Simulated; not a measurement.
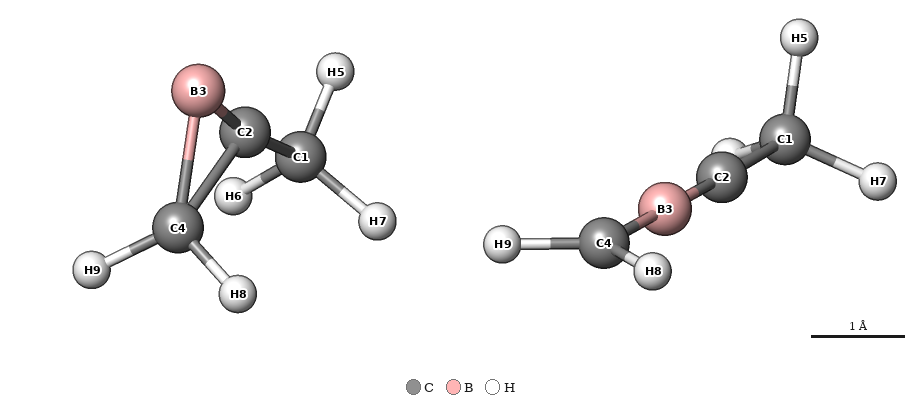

Two geometries of C3H5B, drawn at one scale. One is the start of a relaxation, the other its converged end. A ball-and-stick model, seen from a free direction.

Method: UKS PBE-D4/STO-3G. Settings: collinear spin; force threshold 0.02 eV/Å; at most 50 steps.

Question: Which of the two is the end point?

Answer: The right one is the relaxed one. The run was meant to prepare an end point of a later path (hydrogen shift) calculation, from a guessed geometry; whether the relaxed structure still is that end point isn't judged here. The largest move after the best rigid fit is that of B3, 1.41 Å. By element the largest moves are B 1.41 Å, H 1.26 Å, C 0.80 Å. Some distances before and after: C2–C4 1.692 → 2.766 Å, B3–C4 1.503 → 1.430 Å, C1–H5 1.089 → 1.116 Å, C2–B3 1.356 → 1.336 Å. Bond angles that change, for instance: C2–B3–C4 72.4° → 179.8°, C1–C2–B3 171.0° → 178.7°, C2–C1–H5 109.8° → 107.2°. The energy falls by 1.031 eV in 16 accepted moves (19 points after the start). Largest force component: 2.2 eV/Å at the start, 0.0096 eV/Å at the end. The line search rejected the trial steps at points 13, 16, 17 of the run, counted from 0. Cost: 31 s on 1 thread of Arm Neoverse V2, with other jobs on the host, peak memory 0.11 GiB.

Limits of the set-up: STO-3G is a minimal basis, so the numbers are rough.
